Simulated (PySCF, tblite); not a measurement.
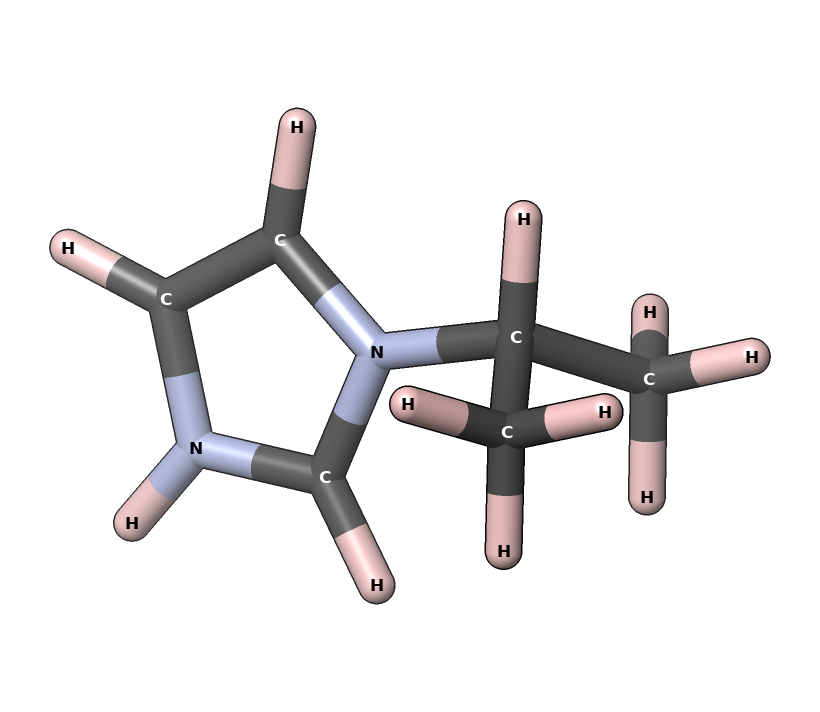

A stick model of a molecule.

Charge +1, singlet. The computed structure is the end point of a GFN2-xTB optimisation. A GFN2-xTB frequency run at this geometry shows a minimum.

Question: Which formula does it have?

Answer: C₆H₁₁N₂⁺, 19 atoms: 6 carbon, 11 hydrogen and 2 nitrogen.

Question: Does it have rings?

Answer: Independent rings (smallest set): 1 of 5 members, 1 of them aromatic.

Question: Write the SMILES.

Answer: CC(C)[n+]1cc[nH]c1

Question: What is the point group of this geometry?

Answer: Cs.

The parts below concern this one geometry. Atoms keep their numbers from picture to picture.

Charges

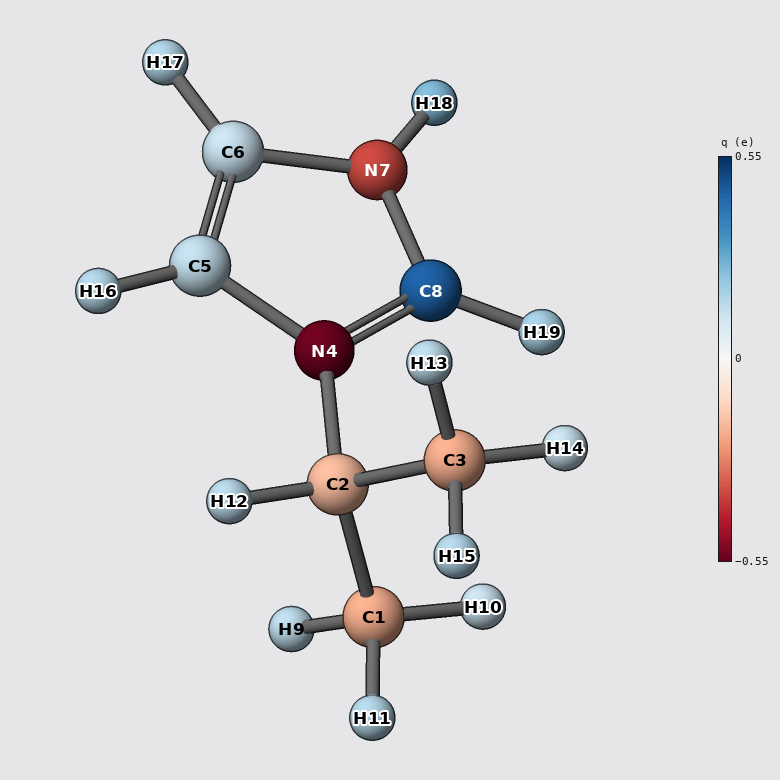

Atoms are coloured by their Mulliken charges. A GFN2-xTB frequency run at this geometry shows a minimum. Level of theory: PBE0/pcSseg-1, gas phase (PySCF 2.14.0).

Question: Which atom carries the highest charge (most positive or least negative)?

Answer: C8 (0.45 e).

Question: And the lowest?

Answer: N4 (−0.53 e).

Give the Mulliken charges atom by atom.

```
atom  value (e)
  C1      −0.20
  C2      −0.18
  C3      −0.20
  N4      −0.53
  C5       0.14
  C6       0.12
  N7      −0.36
  C8       0.45
  H9       0.15
 H10       0.12
 H11       0.16
 H12       0.15
 H13       0.15
 H14       0.12
 H15       0.16
 H16       0.16
 H17       0.17
 H18       0.24
 H19       0.18
```

NMR shielding

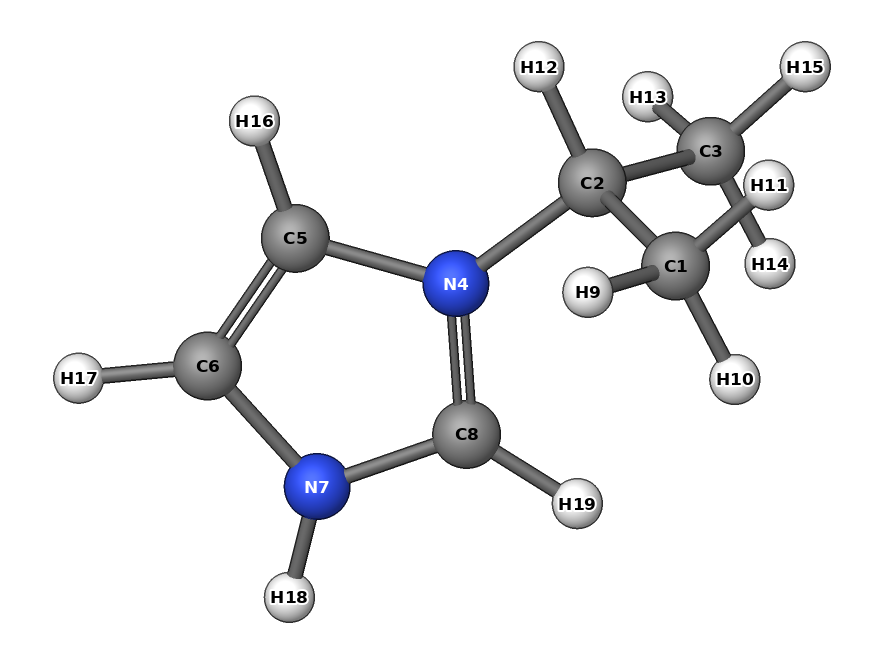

The questions are on isotropic NMR shieldings of the C atoms. A GFN2-xTB frequency run at this geometry shows a minimum. Properties computed with GIAO PBE0/pcSseg-1 NMR shielding, non-relativistic, gas phase (PySCF 2.14.0).

Question: Which C atom is the most shielded (lowest chemical shift)?

Answer: C1, C3 (159.4 ppm).

Question: Which C atom is the least shielded (highest chemical shift)?

Answer: C8 (51.1 ppm).

Question: How wide is the range of C shifts?

Answer: 108.3 ppm.

List the isotropic NMR shieldings of the C atoms.

```tsv
atom	σ (ppm)
C1	159.4
C2	128.7
C3	159.4
C5	56.6
C6	60.6
C8	51.1
```

Ring current

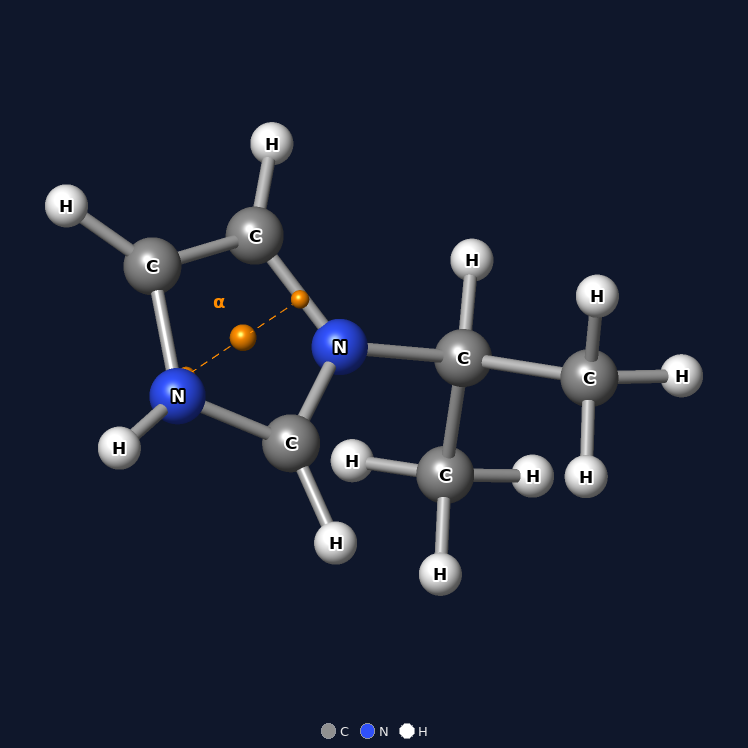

The small points mark where nucleus-independent chemical shifts (NICS) were computed: at the centre of each lettered ring and 1 Å above and below it. A GFN2-xTB frequency run at this geometry shows a minimum. Properties computed with GIAO PBE0/pcSseg-1 NMR shielding, non-relativistic, gas phase (PySCF 2.14.0).

Give NICS(0), NICS(1) and the out-of-plane component NICS(1)zz for each ring (means of the two sides).

| ring | members | NICS(0) | NICS(1) | NICS(1)zz |
| --- | --- | --- | --- | --- |
| α | C3N2 | −14.4 | −10.7 | −29.0 |

Values in ppm.

Question: What do the values say about the ring currents?

Answer: Ring α: diatropic, as in an aromatic ring. NICS is one index among several.

Electronic properties

A GFN2-xTB frequency run at this geometry shows a minimum. Properties computed with PBE0/pcSseg-1, gas phase (PySCF 2.14.0).

Question: Give the HOMO–LUMO gap at this level.

Answer: 7.16 eV.

Question: Estimate the HOMO energy (Kohn–Sham orbital).

Answer: −12.31 eV.

Mulliken values depend strongly on the basis set and can even reverse the polarity of a bond.

Wall-clock with 19 atoms in the input: PBE0/pcSseg-1 NMR shielding in PySCF, 28 s, on one thread of Arm Neoverse V1. Time covers all that its run computed. The hosts were shared with other jobs.
